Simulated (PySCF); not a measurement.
## Run report: C9H15N, NMR shielding calculation

The run: NMR shielding calculation of C9H15N. Method and program: GIAO PBE0/6-31G* NMR shielding, non-relativistic, gas phase (PySCF 2.14.0).

The geometry comes from this level: GFN2-xTB. Figures and captions count atoms from 1; the log counts them from 0 in places.

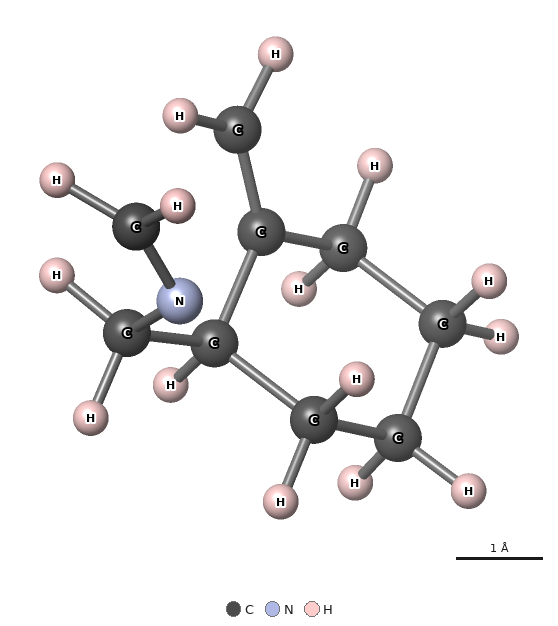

*The structure as given in the input (ball-and-stick view, seen at an oblique angle).*

Bond lengths as drawn: C–C 1.32 to 1.54 Å, C–H 1.07 to 1.10 Å and C–N 1.25 to 1.43 Å.

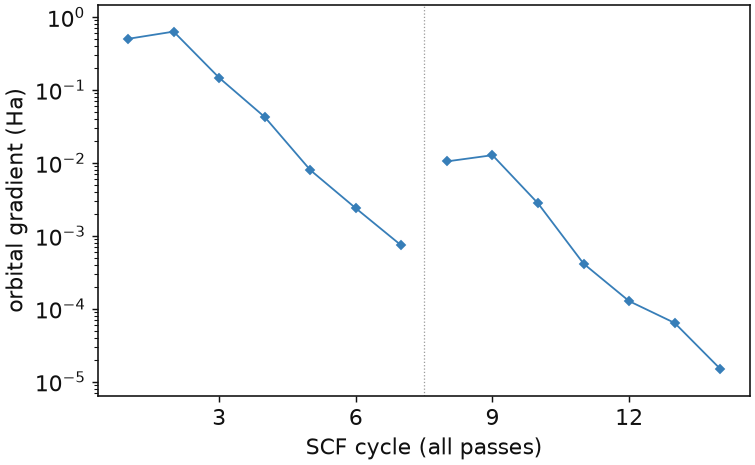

*Convergence of the self-consistent field: orbital gradient against the SCF cycle. The dotted line marks the change from a coarse to the final integration grid.*

The first 7 cycles use a coarse grid, the final grid takes over at cycle 8, and the field converges after 14 cycles in all.

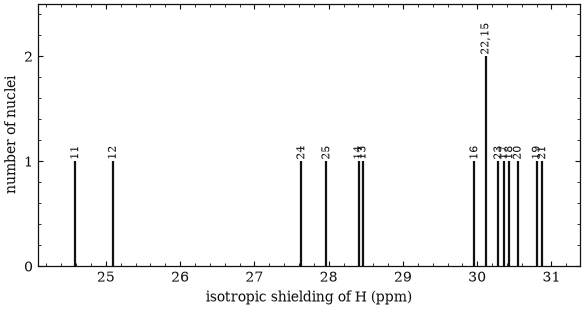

*Isotropic shieldings of the hydrogen nuclei in this fixed geometry, labelled by atom number; shielding grows to the right, so chemical shift grows to the left.*

The least shielded is H11 (24.6 ppm), the most shielded H21 (30.9 ppm).

These pictures come from the run below.

The input
```
{"job": {"xc": "PBE0", "basis": "6-31G*", "kind": "nmr", "pop": false}, "charge": 0, "multiplicity": 1}
C      3.326539     0.892621    -0.145807
N      2.253046     0.615596    -0.720971
C      1.707061    -0.705805    -0.656439
C      0.195539    -0.682919    -0.388660
C     -0.504527     0.256621    -1.381360
C     -2.017163     0.221878    -1.197315
C     -2.385623     0.600484     0.232148
C     -1.692871    -0.340709     1.219189
C     -0.204255    -0.296590     1.012592
C      0.619817     0.068273     1.979746
H      3.918618     0.182438     0.447153
H      3.715904     1.896367    -0.233431
H      2.220335    -1.346929     0.079409
H      1.857500    -1.143330    -1.650601
H     -0.174654    -1.702833    -0.562596
H     -0.130298     1.267935    -1.219119
H     -0.244402    -0.036837    -2.400230
H     -2.489674     0.911823    -1.899677
H     -2.389881    -0.783100    -1.413946
H     -3.467926     0.551760     0.370289
H     -2.064328     1.625125     0.430962
H     -1.940338    -0.059805     2.243998
H     -2.052591    -1.360196     1.049842
H      0.247276     0.336486     2.954959
H      1.685961     0.123386     1.858998
```

The first line tells a small driver script what to run in PySCF; the rest is the geometry in Å.

Launched with:
```bash
OMP_NUM_THREADS=1 python <driver script> task.json out
```

Log
```
coarse grid: 20136 points
cycle   1  E = -406.2139125317  dE =  1.324e+00  |g| = 5.042e-01  |ddm| = 4.474e+00
cycle   2  E = -406.1833590255  dE =  3.055e-02  |g| = 6.335e-01  |ddm| = 1.315e+00
cycle   3  E = -406.2815489297  dE = -9.819e-02  |g| = 1.473e-01  |ddm| = 7.941e-01
cycle   4  E = -406.2860481969  dE = -4.499e-03  |g| = 4.269e-02  |ddm| = 1.406e-01
cycle   5  E = -406.2864654416  dE = -4.172e-04  |g| = 8.007e-03  |ddm| = 4.491e-02
cycle   6  E = -406.2864803909  dE = -1.495e-05  |g| = 2.394e-03  |ddm| = 1.117e-02
cycle   7  E = -406.2864817487  dE = -1.358e-06  |g| = 7.394e-04  |ddm| = 3.015e-03
final grid: 192448 points
cycle   8  E = -406.2007104979  dE = -7.322e-05  |g| = 1.052e-02  |ddm| = 4.271e-02
cycle   9  E = -406.2006980685  dE =  1.243e-05  |g| = 1.280e-02  |ddm| = 2.671e-02
cycle  10  E = -406.2007394594  dE = -4.139e-05  |g| = 2.796e-03  |ddm| = 1.574e-02
cycle  11  E = -406.2007413081  dE = -1.849e-06  |g| = 4.167e-04  |ddm| = 2.547e-03
cycle  12  E = -406.2007413453  dE = -3.723e-08  |g| = 1.277e-04  |ddm| = 4.921e-04
cycle  13  E = -406.2007413483  dE = -2.969e-09  |g| = 6.407e-05  |ddm| = 1.807e-04
cycle  14  E = -406.2007413493  dE = -9.514e-10  |g| = 1.504e-05  |ddm| = 6.765e-05
converged SCF energy = -406.2007413493

GIAO shielding tensors (ppm)
atom      isotropic    diamagn.    paramagn.     s11        s22        s33       span
  0 C       52.104     257.200    -205.096    -40.413     66.236    130.489    170.901
  1 N      -95.272     324.192    -419.464   -447.026   -116.744    277.955    724.981
  2 C      132.139     245.634    -113.495    112.501    130.338    153.578     41.077
  3 C      153.046     243.870     -90.824    143.769    152.906    162.464     18.695
  4 C      162.792     244.735     -81.943    153.498    166.148    168.729     15.231
  5 C      168.222     243.074     -74.852    165.361    169.026    170.279      4.918
  6 C      166.415     243.255     -76.840    163.763    165.813    169.667      5.904
  7 C      157.223     246.713     -89.490    148.112    155.630    167.927     19.816
  8 C       52.279     246.342    -194.063    -52.828     42.064    167.601    220.429
  9 C       92.374     261.764    -169.391      7.145    103.901    166.076    158.931
 10 H       24.588      30.384      -5.795     21.118     24.940     27.708      6.590
 11 H       25.095      29.865      -4.770     23.572     24.366     27.348      3.777
 12 H       28.457      31.727      -3.270     26.222     27.287     31.863      5.641
 13 H       28.402      30.134      -1.732     24.955     27.627     32.626      7.671
 14 H       30.115      31.646      -1.531     26.587     29.935     33.823      7.235
 15 H       29.963      30.613      -0.650     25.132     30.007     34.750      9.619
 16 H       30.358      30.959      -0.601     25.387     29.730     35.958     10.571
 17 H       30.432      29.168       1.264     25.695     28.571     37.031     11.336
 18 H       30.803      30.226       0.576     27.227     29.273     35.909      8.682
 19 H       30.546      29.210       1.336     25.752     28.762     37.125     11.372
 20 H       30.876      29.650       1.226     27.538     29.128     35.963      8.425
 21 H       30.109      30.468      -0.359     25.981     29.218     35.127      9.146
 22 H       30.286      30.458      -0.172     27.800     28.308     34.750      6.950
 23 H       27.633      32.022      -4.389     25.426     26.100     31.372      5.946
 24 H       27.970      35.506      -7.536     24.170     27.606     32.135      7.965
```

Key numbers

| quantity | value |
| --- | --- |
| outcome | converged |
| total energy | −406.200741 hartree |
| HOMO | −6.72 eV |
| LUMO | 0.15 eV |
| dipole moment | 0.86 D |
| isotropic shielding, C | 52.1 to 168.2 ppm |
| isotropic shielding, N | −95.3 ppm |
| isotropic shielding, H | 24.6 to 30.9 ppm |
| hardware | 1 CPU thread, shared host |
| wall time | 28 s |
| peak memory | 0.86 GiB |

Hardware: one thread of Arm Neoverse V2. The machine was shared with other jobs.
